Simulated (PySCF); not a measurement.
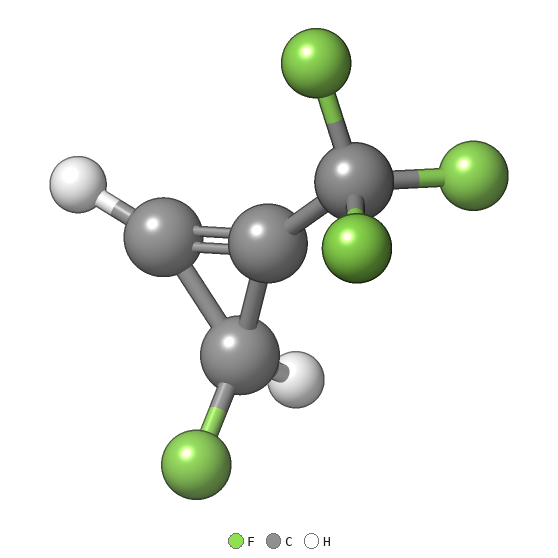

Computed geometry: PBE0-D3(BJ)/def2-SVP optimisation. No frequency run is at hand to confirm it as a minimum.

**Count the atoms of each element.**

C₄H₂F₄, 10 atoms: 4 carbon, 2 hydrogen and 4 fluorine.

**How many sets of symmetry-equivalent atoms are there?**

10: 1 F, 1 C, 1 C, 1 C, 1 C, 1 F, 1 F, 1 F, 1 H, 1 H.

More results for the same structure follow; atom numbers are the same in all pictures, views and colours differ.

## Geometry

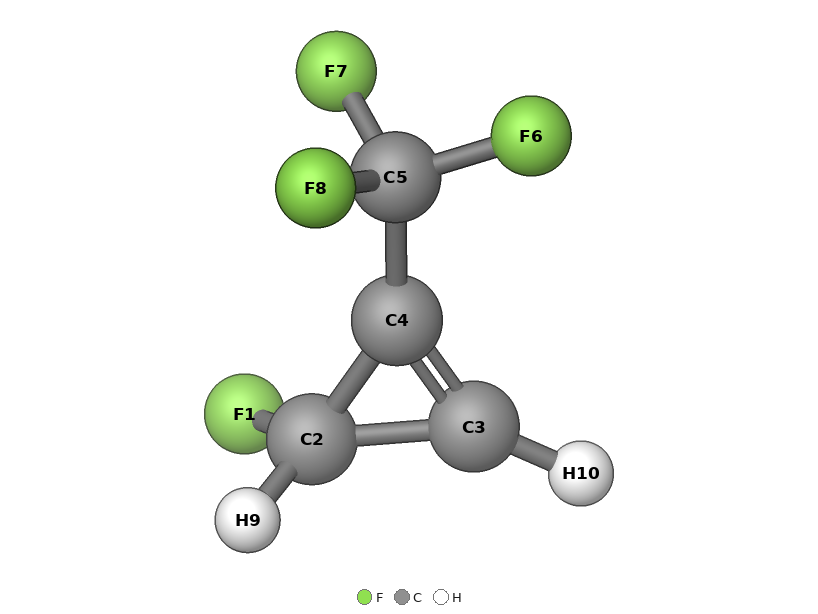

No frequency run is at hand to confirm it as a minimum.

Give these bond angles: F1–C2–C4, C2–C3–C4, C2–C4–C5, C3–C2–H9, C3–C4–C5, C4–C2–H9, C4–C5–F6, C4–C5–F7, C4–C5–F8, F6–C5–F7, F6–C5–F8, F7–C5–F8.

```json
{"angle": "F1–C2–C4", "degrees": "119.1"}
{"angle": "C2–C3–C4", "degrees": "63.3"}
{"angle": "C2–C4–C5", "degrees": "147.7"}
{"angle": "C3–C2–H9", "degrees": "123.3"}
{"angle": "C3–C4–C5", "degrees": "148.3"}
{"angle": "C4–C2–H9", "degrees": "123.1"}
{"angle": "C4–C5–F6", "degrees": "111.1"}
{"angle": "C4–C5–F7", "degrees": "110.9"}
{"angle": "C4–C5–F8", "degrees": "110.5"}
{"angle": "F6–C5–F7", "degrees": "108.2"}
{"angle": "F6–C5–F8", "degrees": "107.9"}
{"angle": "F7–C5–F8", "degrees": "108.0"}
```

## Dipole moment

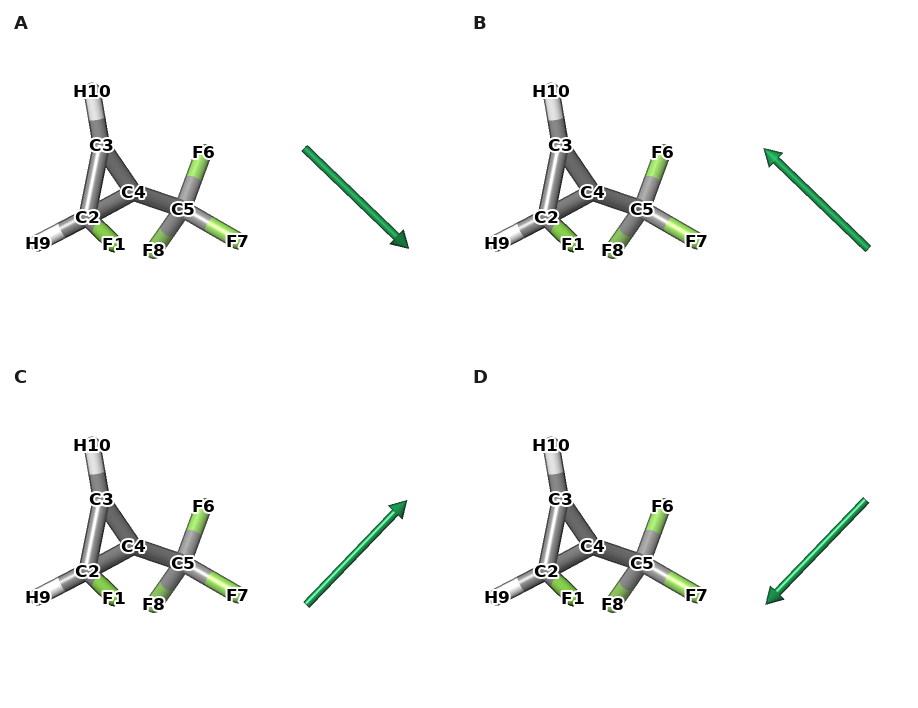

The same molecule four times, each with an arrow. No frequency run is at hand to confirm it as a minimum. Method: PBE0/def2-SVPD, gas phase (PySCF 2.14.0).

**Which arrow points along the dipole moment, from the negative to the positive end?**

B. The dipole moment is 2.50 D; it points from the side of F7 to the side of H10 (the outermost atoms at the two ends).

## Polarisability

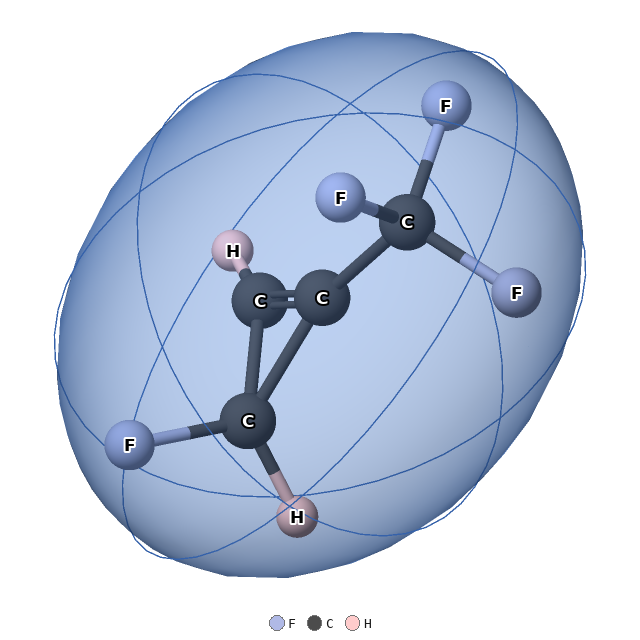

The ellipsoid shows the static dipole polarisability: its half-axes are proportional to the principal values. No frequency run is at hand to confirm it as a minimum. Method: LC-wPBE/def2-SVPD (PySCF 2.14.0).

**Give the principal values, the mean and the anisotropy.**

Principal values 39.5, 47.6, 54.0 bohr³; mean 47.0 bohr³ (6.97 Å³); anisotropy 12.6 bohr³, so the longest axis is 1.37 times the shortest.

## Excitation

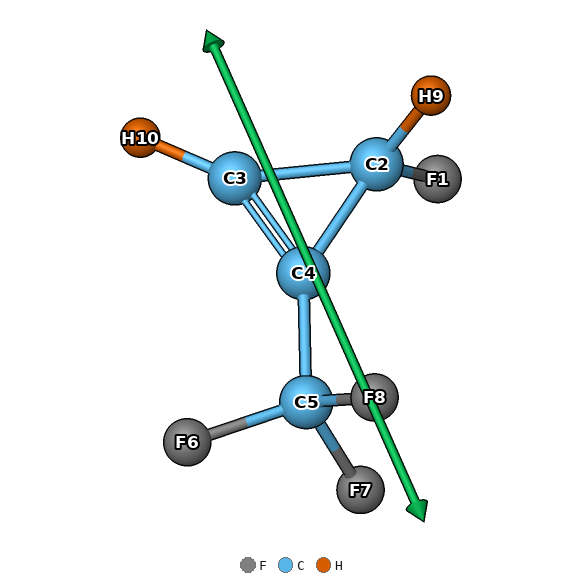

The double arrow shows the direction of the transition dipole to excited singlet state 3 (its length means nothing). No frequency run is at hand to confirm it as a minimum. Properties computed with TDDFT PBE/def2-SVPD, vertical, gas phase, core orbitals frozen in the response (PySCF 2.14.0).

**Where does the transition lie, and how strong is it?**

7.09 eV (175 nm), oscillator strength 0.11, mainly HOMO−1 → LUMO (weight 0.51); transition dipole 2.03 D.

Wall time of the runs with 10 atoms in the input: PBE0-D3(BJ)/def2-SVP geometry optimisation, 69 s; TDDFT PBE0/def2-SVPD, 2.1 min; TDDFT LC-wPBE/def2-SVPD, 2.6 min; TDDFT PBE/def2-SVPD, 2.8 min. They ran on one thread of Arm Neoverse V1. The times give a sense of scale, and aren't a controlled comparison. The hosts were shared with other jobs.
